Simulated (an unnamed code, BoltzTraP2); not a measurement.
# Band extrema and thermoelectric coefficients of TlZnCl3 (invented, perovskite type)

Wanted: the gap, valleys, effective masses and constant-relaxation-time transport of TlZnCl3 (invented, perovskite type).

Calculated with the unnamed code; DFT LDA, scalar-relativistic, plane waves, PAW.

## (1) The starting structure

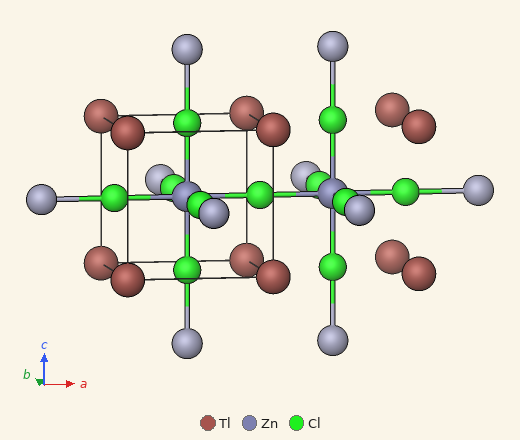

The cell as given, slightly off an axis (thallium brown, zinc blue, chlorine green). 2×1×1 cells are drawn. Some periodic images of atoms are drawn too.

## (2) A first look on a coarse mesh

A cheap first run: it tells metal from semiconductor and sets the mesh and the occupations of what follows.

Input file input.yaml:

```yaml
crystal:
  lattice:
    - [5.1, 0.0, 0.0]
    - [0.0, 5.1, 0.0]
    - [0.0, 0.0, 5.1]
  atoms:
    - { symbol: Tl, position: [0.0, 0.0, 0.0] }
    - { symbol: Zn, position: [0.5, 0.5, 0.5] }
    - { symbol: Cl, position: [0.5, 0.5, 0.0] }
    - { symbol: Cl, position: [0.5, 0.0, 0.5] }
    - { symbol: Cl, position: [0.0, 0.5, 0.5] }
kpoints:
  mp_grid: { grid: [4, 4, 4] }
hamiltonian:
  xc: lda
scf:
  occupations: { method: gaussian, width: 0.1 }
output:
  forces: true
  stress: true
  eigenvalues: true
```

Run with:

```sh
dft run input.yaml --threads 4 --pin off --max-ram 9216MiB --backend cpu --events-out ev --progress --plain --runs-dir out
```

Numbers of over 12 decimals in the logs are rounded to 6 here.

Output:

```text
Engine: dft, x86_64-unknown-linux-gnu
Pseudopotentials: kind: paw
Pseudopotential: Tl, paw, valence charge 13, recommended cutoff 420 eV (normal), Tl.paw
Pseudopotential: Zn, paw, valence charge 12, recommended cutoff 420 eV (normal), Zn.paw
Pseudopotential: Cl, paw, valence charge 7, recommended cutoff 420 eV (normal), Cl.paw
Functional definition: SPW92
  exchange = slater_x
  correlation = pw_c
Crystal: 5 atoms, lattice volume = 132.651 Å³
Basis set: ecut = 420 eV, 2553 PW (Γ)
Bands: 28, of which v1, the nominal top of the filled ones, is band 23 counted from 1 (22 counted from 0)
Symmetry: 48 space group operations
Space group: Pm-3m (ITA 221), of the structure as read, at distance tolerance 5.1e-5 Å
k-points: 10 of 64
Non-local potential: Tl, projectors of the file, l = 0: 2, l = 1: 2, l = 2: 2, l = 3: 1
Non-local potential: Zn, projectors of the file, l = 0: 2, l = 1: 2, l = 2: 3, l = 3: 1
Non-local potential: Cl, projectors of the file, l = 0: 2, l = 1: 2, l = 2: 2
PAW form: soft (Blöchl's): semilocal exchange-correlation on the pseudo side does not see the compensation charge
PAW frozen core: Tl, regenerated for the run's functional, and the local potential with it (the file was generated under x = pbe(κ = 0.804, μ = 0.219515), c = pbe(β = 0.066725))
PAW frozen core: Zn, regenerated for the run's functional, and the local potential with it (the file was generated under x = pbe(κ = 0.804, μ = 0.219515), c = pbe(β = 0.066725))
PAW frozen core: Cl, regenerated for the run's functional, and the local potential with it (the file was generated under x = pbe(κ = 0.804, μ = 0.219515), c = pbe(β = 0.066725))
PAW one-centre angular grid: Tl, 590 points (default); XC on 64 Gauss nodes
PAW one-centre angular grid: Zn, 590 points (default); XC on 64 Gauss nodes
PAW one-centre angular grid: Cl, 110 points (default); XC on 64 Gauss nodes
Initial density: superposition of atomic densities (neutral atoms: chi_scale 0, normalization atom), corrected by the library's trained network
Initial wavefunctions: pseudopotential atomic-orbital guess
Functional: x = slater, c = lda
SCF iter   1: F=—  HF=-17529.470812 eV  |F-HF|=—  |Δ(HF+E_count)|=         —  Δρ=7.08e-3  dr2=8.01e-2  ethr=1.77e-3  ⟨swp⟩=7.4  Hψ=1262  notcnv=0
preconditioner: auto → Resta (q_TF=auto, 2.287 Å⁻¹)  ε∞=5.0  [insulator: Δε(μ)=0.780 eV  Ē_g=10.897 eV  σ=0.100 eV  W_gap=1.00  n_scr=26 (ndim 8)  ℏωp=21.9 eV  f_vac=0.022  D(μ)=0.00/eV (n_scr^D=0)  ε∞_Penn≈5.0]
SCF iter   2: F=—  HF=-17529.447661 eV  |F-HF|=—  |Δ(HF+E_count)|=   2.32e-2  Δρ=3.20e-3  dr2=1.51e-2  ethr=1.74e-4  ⟨swp⟩=2.0  Hψ=548  notcnv=0
SCF iter   3: F=—  HF=-17529.443549 eV  |F-HF|=—  |Δ(HF+E_count)|=   4.11e-3  Δρ=1.21e-3  dr2=1.37e-3  ethr=3.27e-5  ⟨swp⟩=2.6  Hψ=506  notcnv=0
SCF iter   4: F=—  HF=-17529.443196 eV  |F-HF|=—  |Δ(HF+E_count)|=   3.53e-4  Δρ=4.98e-4  dr2=3.00e-4  ethr=2.98e-6  ⟨swp⟩=2.0  Hψ=380  notcnv=0
SCF iter   5: F=—  HF=-17529.443064 eV  |F-HF|=—  |Δ(HF+E_count)|=   1.32e-4  Δρ=1.21e-4  dr2=3.72e-5  ethr=6.53e-7  ⟨swp⟩=2.1  Hψ=381  notcnv=0
SCF iter   6: F=—  HF=-17529.443070 eV  |F-HF|=—  |Δ(HF+E_count)|=   5.72e-6  Δρ=2.15e-5  dr2=1.51e-6  ethr=8.08e-8  ⟨swp⟩=2.5  Hψ=497  notcnv=0
SCF iter   7: F=-17529.443069 eV  HF=-17529.443069 eV  |F-HF|=1.58e-9  |Δ(HF+E_count)|=   3.09e-7  Δρ=4.87e-6  dr2=3.32e-8  ethr=2.17e-10  ⟨swp⟩=7.3  Hψ=1479  notcnv=0
SCF 1 converged in 7 iterations: F = -17529.443069 eV  dr2 = 3.32e-8
  greatest PAW one-centre occupation: 0.988 electrons in one spin orbital (limit 2), on the Zn atom at site 1 (counted from 0), in its partial waves of l = 2
SCF converged after 7 iterations
Free energy (F): -17529.443069 eV
Harris-Foulkes:  -17529.443069 eV  (|F-HF|=1.58e-9)
Internal energy: -17529.443069 eV  (E = F + TS)
E sigma→0 (E₀):  -17529.443069 eV
Fermi energy:    3.042960 eV
--- Per-component energies (eV) ---
  E_band       = -134.590657
  E_kinetic    = 938.580110
  E_local      = -3859.195594  (includes V_loc(G=0)·N_el)
  E_nonlocal   = 1034.393878
  E_hartree    = 1489.254838
  E_xc         = -676.587469
  E_vxc        = -553.656814  (∫ρ·V_xc dr)
  E_paw        = -13503.084359  (= ΣΔE_a)
  E_vpaw       = -673.225421  (= ΣTr[D̂ρ^β])
  E_aug_tail   = -0.000043  (compensation charges beyond the density's cutoff)
  E_ewald      = -2954.791485
  E_core_change = 1.987056  (= ΣΔE_core)
  E_smearing   = -0.000000  (= −TS)
  E_closure    = 0.000000  (closes the sum)
  Σ components = -17529.443069   (vs F -17529.443069, Δ=0.00e0)
--- Forces (eV/Å), atoms counted from 1 ---
  atom   1  Tl     0.00000000     0.00000000     0.00000000
  atom   2  Zn     0.00000000    -0.00000000     0.00000000
  atom   3  Cl    -0.00000000    -0.00000000     0.00000000
  atom   4  Cl     0.00000000    -0.00000000     0.00000000
  atom   5  Cl     0.00000000     0.00000000     0.00000000
  max |Σ_I F_I| component: 2.73e-29 eV/Å
--- Stress (GPa, compression-positive) ---
       -6.521347       0.000000       0.000000
       -0.000000      -6.521347       0.000000
        0.000000       0.000000      -6.521347
  P = ⅓ Tr σ = -6.5213 GPa (-65.213 kbar)
--- Band table (eV; the first three rows and the last of 10) ---
  k-point 0: bands = [... 19 lower, 1.8852, 1.9713, 1.9713, 1.9713, 3.4949, 8.9324, 8.9324, 8.9324, ... 1 higher]
  k-point 1: bands = [... 19 lower, 1.8124, 1.8919, 1.9809, 1.9809, 4.7878, 7.4683, 8.4752, 8.4752, ... 1 higher]
  k-point 2: bands = [... 19 lower, 1.7428, 2.0269, 2.0269, 2.2455, 6.2011, 6.5266, 8.1419, 8.1419, ... 1 higher]
  k-point 9: bands = [... 19 lower, 2.3174, 2.5619, 2.5619, 2.5619, 8.6212, 8.6212, 8.6212, 8.6383, ... 1 higher]
```

Run time: 0.42 s. Hardware: 4 threads of AMD EPYC 9R45, shared host; peak memory 0.47 GiB.

In the SCF lines HF is the Harris–Foulkes energy and dr2 the Hartree energy of the density residual, in eV; the loop may stop once dr2 is under the threshold and the program's other checks hold. Hψ counts applications of the Hamiltonian.

A gap read on the k-mesh alone can miss the band edges.

This step gave:

```yaml
free_energy: -17529.4431 eV
pressure: -6.521 GPa
energy_per_atom: -3505.8886 eV
volume_per_atom: 26.53 Å³
vbm_k: 0, -0.5, -0.5
cbm_k: 0, 0, 0
gap_on_the_ground_state_mesh: 0.9274 eV
direct_gap_on_the_ground_state_mesh: 1.524 eV
```

The cell starts stretched (-6.5 GPa), and the mesh shows a gap of 0.93 eV.

## (3) Relaxation

Gaps and masses hang on the geometry, which is therefore relaxed at this level first.

input.yaml, the sections that differ from step 2:

```yaml
kpoints:
  mp_grid: { grid: [6, 6, 6] }
scf:
  occupations: { method: gaussian, width: 0.02 }
output:
  forces: true
  stress: true
  eigenvalues: true
  write_density: true
  write_potential: true
  elf: true
  volumetric_format: npy
relax:
  adjacent_minimum: "off"
  f_tol: 0.005
  max_steps: 80
  cell: { stress_tol: 0.05 }
# crystal, hamiltonian: as in step 2
```

Output:

```text
[...]
Crystal: 5 atoms, lattice volume = 132.651 Å³
Basis set: ecut = 420 eV, 2553 PW (Γ)
Bands: 28, of which v1, the nominal top of the filled ones, is band 23 counted from 1 (22 counted from 0)
Symmetry: 48 space group operations
[...]
k-points: 20 of 216
[...]
SCF iter   1: F=—  HF=-17529.472147 eV  |F-HF|=—  |Δ(HF+E_count)|=         —  Δρ=7.09e-3  dr2=8.03e-2  ethr=1.77e-3  ⟨swp⟩=8.1  Hψ=2670  notcnv=0
[...]
SCF iter   7: F=-17529.444067 eV  HF=-17529.444067 eV  |F-HF|=3.31e-10  |Δ(HF+E_count)|=   4.01e-7  Δρ=4.68e-6  dr2=3.24e-8  ethr=2.17e-10  ⟨swp⟩=10.9  Hψ=4316  notcnv=0
SCF 1 converged in 7 iterations: F = -17529.444067 eV  dr2 = 3.24e-8
[...]
relax step   1: F+E_penalty+E_count = -17529.44406687 eV  Δ(F+E_penalty+E_count) = +0.000e0 eV  max|allowed force component| = 6.225e-29 eV/Å  Δτ_max = 0.0000 Å  P = -6.520 GPa  Ω = 132.651 Å³  (7 SCF iters, dr2 threshold 1.00e-7 eV, accepted)
Crystal: 5 atoms, lattice volume = 115.726 Å³
Basis set: ecut = 420 eV, 2301 PW (Γ)
[...]
iter 1 solved again at ethr=1.24e-4 eV; its pass at ethr=3.10e-3 eV (dr2=5.69e-2 eV) is discarded
[...]
SCF iter   7: F=-17529.969390 eV  HF=-17529.969390 eV  |F-HF|=3.08e-8  |Δ(HF+E_count)|=   3.63e-7  Δρ=6.08e-6  dr2=4.33e-8  ethr=1.09e-9  ⟨swp⟩=11.4  Hψ=4157  notcnv=0
SCF 2 converged in 7 iterations: F = -17529.969390 eV  dr2 = 4.33e-8
relax step   2: F+E_penalty+E_count = -17529.96939014 eV  Δ(F+E_penalty+E_count) = -5.253e-1 eV  max|allowed force component| = 2.620e-30 eV/Å  Δτ_max = 0.0000 Å  P = -2.810 GPa  Ω = 115.726 Å³  energy of the carried Pulay correction = +2.031e-3 eV  (7 SCF iters, dr2 threshold 5.00e-7 eV, accepted)
Crystal: 5 atoms, lattice volume = 105.557 Å³
Basis set: ecut = 420 eV, 2103 PW (Γ)
[...]
SCF iter   6: F=-17530.018009 eV  HF=-17530.018009 eV  |F-HF|=6.93e-9  |Δ(HF+E_count)|=   4.66e-7  Δρ=2.15e-5  dr2=3.34e-7  ethr=1.09e-9  ⟨swp⟩=9.7  Hψ=4466  notcnv=0
SCF 3 converged in 6 iterations: F = -17530.018009 eV  dr2 = 3.34e-7
relax step   3: F+E_penalty+E_count = -17530.01800938 eV  Δ(F+E_penalty+E_count) = -4.862e-2 eV  max|allowed force component| = 9.000e-30 eV/Å  Δτ_max = 0.0000 Å  P = +1.724 GPa  Ω = 105.557 Å³  energy of the carried Pulay correction = +3.391e-3 eV  (6 SCF iters, dr2 threshold 5.00e-7 eV, accepted)
[...]
relax step   4: F+E_penalty+E_count = -17530.03429956 eV  Δ(F+E_penalty+E_count) = -1.629e-2 eV  max|allowed force component| = 2.038e-30 eV/Å  Δτ_max = 0.0000 Å  P = -0.188 GPa  Ω = 109.206 Å³  energy of the carried Pulay correction = +2.890e-3 eV  (6 SCF iters, dr2 threshold 5.00e-7 eV, accepted)
[...]
relax step   5: F+E_penalty+E_count = -17530.03458152 eV  Δ(F+E_penalty+E_count) = -2.820e-4 eV  max|allowed force component| = 9.361e-30 eV/Å  Δτ_max = 0.0000 Å  P = -0.004 GPa  Ω = 108.823 Å³  energy of the carried Pulay correction = +2.942e-3 eV  (5 SCF iters, dr2 threshold 8.84e-8 eV, accepted)
[...]
SCF iter   7: F=-17530.032169 eV  HF=-17530.032169 eV  |F-HF|=3.64e-12  |Δ(HF+E_count)|=  3.64e-12  Δρ=4.24e-8  dr2=4.59e-12  ethr=1.00e-12  ⟨swp⟩=5.0  Hψ=2414  notcnv=0
SCF 6 converged in 7 iterations: F = -17530.032169 eV  dr2 = 4.59e-12
relax step   6: F+E_penalty+E_count = -17530.03216947 eV  Δ(F+E_penalty+E_count) = +2.412e-3 eV  max|allowed force component| = 7.087e-30 eV/Å  Δτ_max = 0.0000 Å  P = -0.012 GPa  Ω = 108.823 Å³  stress off target by 1.21e-2 GPa  SCF on the basis re-selected at this cell (its energy is not comparable with the rows above)  (7 SCF iters)
basis re-selected at this cell: Δ(F+E_penalty+E_count) = +2.412e-3 eV, ΔP = -0.008 GPa vs the last step (what re-selecting the basis moved, of the pressure what is left beyond the Pulay correction that the steps carried, after the strain that the cell walked since its last selection, with what the two solves' SCF thresholds leave and, on support functions, any second-order correction that the steps lacked; it is no measure of the basis error at this ecutwfc). The dense FFT grid was sized anew with the basis: this SCF ran on 32×32×32 points, the steps before it on 36×36×36, so part of this shift can come from that change (see relax.cell in the input reference). [rest of the remark cut]
SCF converged after 7 iterations
Free energy (F): -17530.032169 eV
[...]
Internal energy: -17530.032169 eV  (E = F + TS)
E sigma→0 (E₀):  -17530.032169 eV
Fermi energy:    5.591227 eV
[...]
--- Stress (GPa, compression-positive) ---
       -0.012115      -0.000000      -0.000000
       -0.000000      -0.012115       0.000000
       -0.000000       0.000000      -0.012115
  P = ⅓ Tr σ = -0.0121 GPa (-0.121 kbar)
--- Band table (eV; the first three rows and the last of 20) ---
  k-point 0: bands = [... 19 lower, 3.7647, 3.9509, 3.9509, 3.9509, 6.3810, 11.9667, 11.9667, 11.9667, ... 1 higher]
  k-point 1: bands = [... 19 lower, 3.7140, 3.8942, 3.9300, 3.9300, 7.1058, 10.7499, 11.5179, 11.5179, ... 1 higher]
  k-point 2: bands = [... 19 lower, 3.6174, 3.9862, 3.9862, 4.3228, 8.5458, 9.3858, 10.9603, 10.9603, ... 1 higher]
  k-point 19: bands = [... 19 lower, 4.7217, 4.7217, 4.8013, 4.8013, 11.1606, 11.1606, 11.1606, 11.6762, ... 1 higher]
--- Relaxed structure (5 steps of the walk, 5 accepted, 1 SCFs on fresh bases) ---
  F+E_penalty+E_count = -17530.03216947 eV   max|allowed force component| = 7.087e-30 eV/Å   (the final SCF, on the basis selected at the relaxed cell)
  cell:  # Å, volume = 108.8229 Å³
    - [4.774267, 0, 0]
    - [0, 4.774267, 0.0]
    - [0, 0.0, 4.774267]
  atoms:
    - { symbol: Tl, position: [0, 0, 0] }
    - { symbol: Zn, position: [0.5, 0.5, 0.5] }
    - { symbol: Cl, position: [0.5, 0.5, 0] }
    - { symbol: Cl, position: [0.5, 0, 0.5] }
    - { symbol: Cl, position: [0, 0.5, 0.5] }
```

The job ended after 3.1 s (4 threads; peak memory 0.55 GiB; 11 s of CPU time).

Step by step:

| step | energy less that of the first step (eV) | largest force component (eV/Å) | pressure (GPa) | volume (Å³) |
| --- | --- | --- | --- | --- |
| 1 | 0.0000 | 0.0000 | -6.52 | 132.65 |
| 2 | -0.5253 | 0.0000 | -2.81 | 115.73 |
| 3 | -0.5739 | 0.0000 | 1.72 | 105.56 |
| 4 | -0.5902 | 0.0000 | -0.19 | 109.21 |
| 5 | -0.5905 | 0.0000 | 0.00 | 108.82 |
| 6* | -0.5881 | 0.0000 | -0.01 | 108.82 |

Relaxation steps marked * repeat the geometry before them on a plane-wave basis chosen anew for their cell, so energy and pressure can jump there.

The run keeps the 48 symmetry operations that it works with, so distortions that break them were not tested.

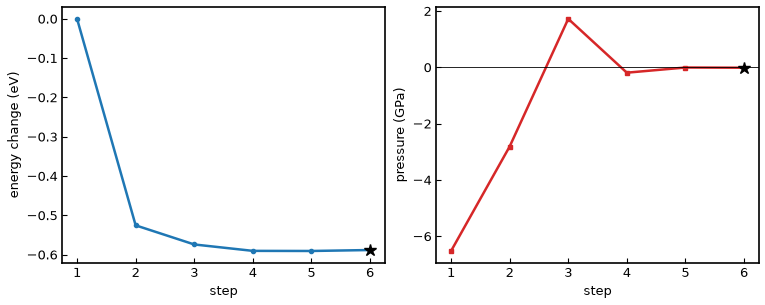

Energy and pressure along the relaxation. Stars mark steps on a basis chosen anew.

| conventional cell, symmetrised | before | after | change |
| --- | --- | --- | --- |
| a (Å) | 5.100 | 4.774 | -6.4 % |
| b (Å) | 5.100 | 4.774 | -6.4 % |
| c (Å) | 5.100 | 4.774 | -6.4 % |
| volume (Å³/atom) | 26.53 | 21.76 | -18.0 % |

Numbers from this step:

| Property | Result |
| --- | --- |
| free energy | -17530.0322 eV |
| pressure | -0.01211 GPa |
| energy per atom | -3506.0064 eV |
| volume per atom | 21.76 Å³ |
| VBM k | -0.5, -0.5, -0.5 |
| gap on the ground-state mesh | 1.580 eV |
| direct gap on the ground-state mesh | 2.430 eV |

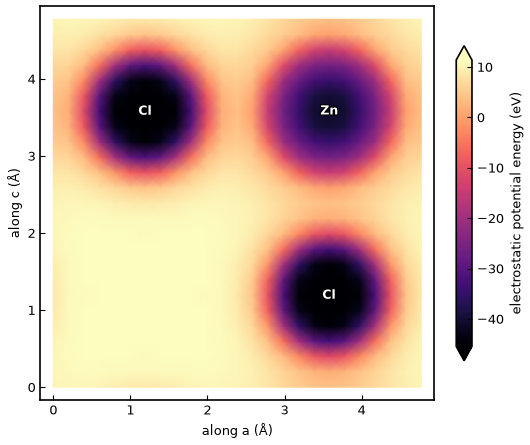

Electrostatic potential energy in the ac plane at fractional y = 0.500, with atoms of Zn and Cl within 0.2 Å of it. With pseudopotentials it is smooth inside the atoms' cores, unlike the true potential. The map starts off the cell's origin, so that atoms lie inside it.

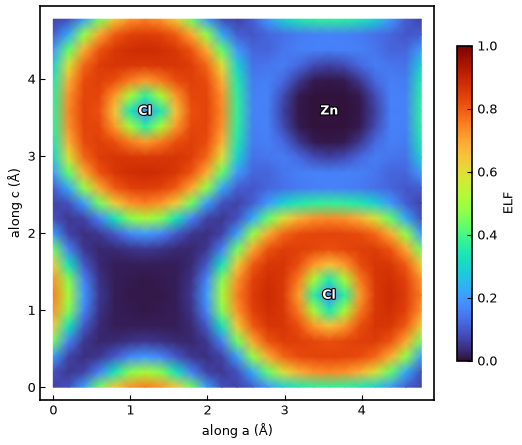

ELF in the ac plane at fractional y = 0.500, with atoms of Zn and Cl within 0.2 Å of it. It is the smooth field of the valence electrons, not physical close to the nuclei. The map starts off the cell's origin, so that atoms lie inside it.

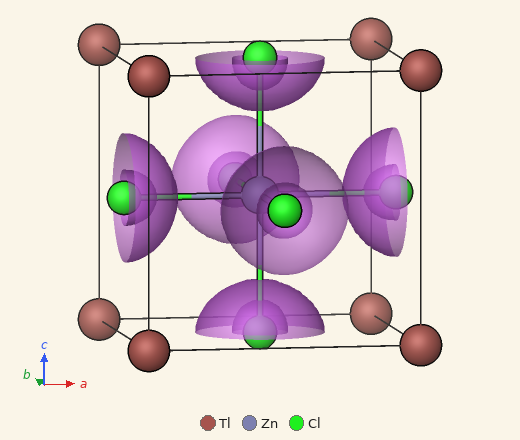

Surface of ELF = 0.8.

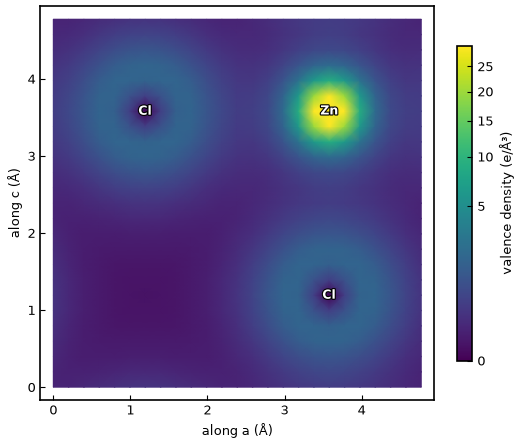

Valence density in the ac plane at fractional y = 0.500, with atoms of Zn and Cl within 0.2 Å of it. It is the smooth field of the valence electrons, not physical close to the nuclei. The map starts off the cell's origin, so that atoms lie inside it. The colour scale is stretched toward low values.

The cell shrank by 18.0 % in volume.

## (4) Relaxing the structure

This relaxation starts from the cell in which the run before ended, with a plane-wave basis chosen for that cell.

input.yaml, the sections that differ from step 3:

```yaml
crystal:
  lattice:
    - [4.7742674888, 0.0, 0.0]
    - [0.0, 4.7742674888, 0.0]
    - [0.0, 0.0, 4.7742674888]
  atoms:
    - { symbol: Tl, position: [0.0, 0.0, 0.0] }
    - { symbol: Zn, position: [0.5, 0.5, 0.5] }
    - { symbol: Cl, position: [0.5, 0.5, 0.0] }
    - { symbol: Cl, position: [0.5, 0.0, 0.5] }
    - { symbol: Cl, position: [0.0, 0.5, 0.5] }
output:
  forces: true
  stress: true
  eigenvalues: true
# kpoints, hamiltonian, scf, relax: as in step 3
```

Output:

```text
[...]
Crystal: 5 atoms, lattice volume = 108.823 Å³
Basis set: ecut = 420 eV, 2103 PW (Γ)
Bands: 28, of which v1, the nominal top of the filled ones, is band 23 counted from 1 (22 counted from 0)
Symmetry: 48 space group operations
[...]
k-points: 20 of 216
[...]
--- Relaxed structure (1 steps of the walk, 1 accepted, 1 SCFs on fresh bases) ---
[...]
cell:  # Å, volume = 108.8229 Å³
    - [4.7742674888, 0.0, 0.0]
    - [0.0, 4.7742674888, 0.0]
    - [0.0, 0.0, 4.7742674888]
  atoms:
    - { symbol: Tl, position: [0.0, 0.0, 0.0] }
    - { symbol: Zn, position: [0.5, 0.5, 0.5] }
    - { symbol: Cl, position: [0.5, 0.5, 0.0] }
    - { symbol: Cl, position: [0.5, 0.0, 0.5] }
    - { symbol: Cl, position: [0.0, 0.5, 0.5] }
[key lines of the parts left out:]
SCF converged after 5 iterations
Free energy (F): -17530.032169 eV
Fermi energy:    5.591229 eV
P = ⅓ Tr σ = -0.0121 GPa (-0.121 kbar)
```

Wall time 0.91 s (4 threads); peak memory 0.49 GiB; 3 s of CPU time.

Little changed from the start: no atom moved by 0.005 Å and no cell edge by 0.1 %.

## (5) Tight relaxation

The runs that follow take small differences, which need a base closer to rest than an ordinary relaxation gives.

input.yaml: that of step 4 with these lines changed.

```diff
@@ -16,3 +16,3 @@
 scf:
-  occupations: { method: gaussian, width: 0.02 }
+  occupations: { method: fixed }
 output:
@@ -23,4 +23,4 @@
   adjacent_minimum: "off"
-  f_tol: 0.005
-  max_steps: 80
-  cell: { stress_tol: 0.05 }
+  f_tol: 0.001
+  max_steps: 60
+  cell: { stress_tol: 0.01 }
```

Output:

```text
[...]
Crystal: 5 atoms, lattice volume = 108.823 Å³
Basis set: ecut = 420 eV, 2103 PW (Γ)
Bands: 28, of which v1, the nominal top of the filled ones, is band 23 counted from 1 (22 counted from 0)
Symmetry: 48 space group operations
[...]
k-points: 20 of 216
[...]
--- Relaxed structure (2 steps of the walk, 2 accepted, 1 SCFs on fresh bases) ---
[...]
cell:  # Å, volume = 108.8065 Å³
    - [4.774028, 0, 0]
    - [0, 4.774028, 0.0]
    - [0, 0.0, 4.774028]
  atoms:
    - { symbol: Tl, position: [0, 0, 0] }
    - { symbol: Zn, position: [0.500000, 0.500000, 0.500000] }
    - { symbol: Cl, position: [0.500000, 0.500000, 0] }
    - { symbol: Cl, position: [0.500000, 0, 0.500000] }
    - { symbol: Cl, position: [0, 0.500000, 0.500000] }
[key lines of the parts left out:]
SCF converged after 5 iterations
Free energy (F): -17530.032173 eV
Fermi energy:    4.803394 eV
P = ⅓ Tr σ = -0.0042 GPa (-0.042 kbar)
```

It took 1.1 s on 4 threads; peak memory 0.5 GiB.

Little changed from the start: no atom moved by 0.005 Å and no cell edge by 0.1 %.

This step gave:

```yaml
pressure: -0.004183 GPa
direct_gap_on_the_ground_state_mesh: 2.431 eV
```

[end of part 1 of 3]

[Launcher and loader lines and one remark on files are left out of these logs.]

[Logs are printed without paths, hosts, clocks, repeated set-up lines and the standing remarks that a program may print on its own settings, such as how far it seeks lower states.]

[Hosts, paths, dates, database ids (printed as entryN), source tags and the programs' standing remarks are cut or masked in the printed files.]
